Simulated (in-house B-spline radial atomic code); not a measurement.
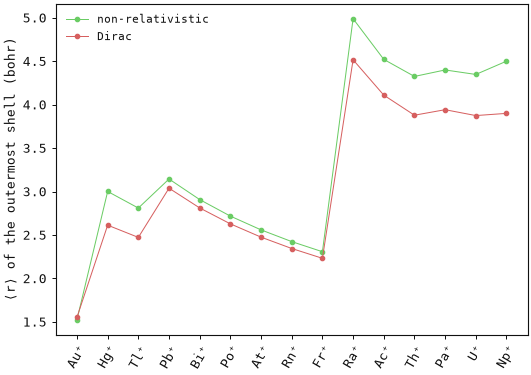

The effect of relativity on the mean radius of the outermost shell, taken as the one with the largest non-relativistic radius (j-weighted means). The figure is for Au⁺, Hg⁺, Tl⁺, Pb⁺, Bi⁺, Po⁺, At⁺, Rn⁺, Fr⁺, Ra⁺, Ac⁺, Th⁺, Pa⁺, U⁺ and Np⁺. Computed with a radial B-spline solver: Hartree–Fock, non-relativistic against Dirac–Coulomb.

> Which outermost shell contracts most?

Np⁺ (7s, 4.50 to 3.90 bohr, −13 %).

> Does any expand?

Yes, most in Au⁺ (5d, 1.53 to 1.55 bohr, 1.8 %): contracted inner s and p shells screen it better.
